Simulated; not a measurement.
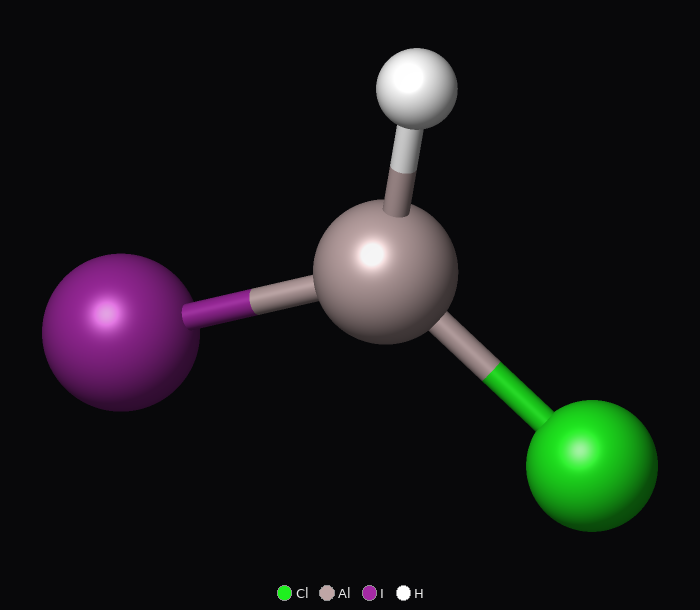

Geometry: moved along internal coordinates away from the minimum. Properties computed with RHF-CCSD(T), frozen core/def2-TZVPP, core potentials on I.

Computed properties:

The species is AlClHI (`[Cl][AlH][I]`).
- T1 diagnostic: 0.007

Time and hardware: the run behind this (4 atoms in its input) took 4.9 s of wall time on 2 threads (processor not recorded). The program was a development build.
